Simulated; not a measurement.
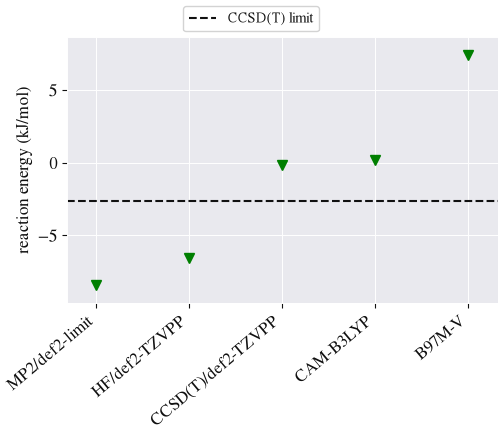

Electronic reaction energy of SiPH₄F (F[SiH2]P) + CH₄Se (C[SeH]) → CH₅PSe (C[Se]P) + SiH₃F (F[SiH3]) (SMILES in brackets) at several levels (functionals in def2-TZVPP unless a basis is named), isolated molecules at PBE0-D4 triple-zeta geometries, minima by their frequencies, no zero-point or thermal terms. The line is frozen-core CCSD(T) at the basis limit (MP2 extrapolated from triple and quadruple zeta, plus CCSD(T) less MP2 in a smaller set). No dispersion term is added to CAM-B3LYP. The distance of CCSD(T)/def2-TZVPP to the limit includes basis error.

Q: What range do the values span, the line included?

A: From −8.4 kJ/mol (MP2/def2-limit) to 7.4 kJ/mol (B97M-V).

Q: Give the values.

A:
```tsv
level	kJ/mol	less CCSD(T) limit
MP2/def2-limit	−8.4	−5.8
HF/def2-TZVPP	−6.6	−3.9
CCSD(T)/def2-TZVPP	−0.1	2.5
CAM-B3LYP	0.2	2.8
B97M-V	7.4	10.0
CCSD(T) limit	−2.7	0.0
```

Note: no scalar relativity up to krypton; outer-core shells are correlated without core-valence functions, which makes the correlated values less sure.
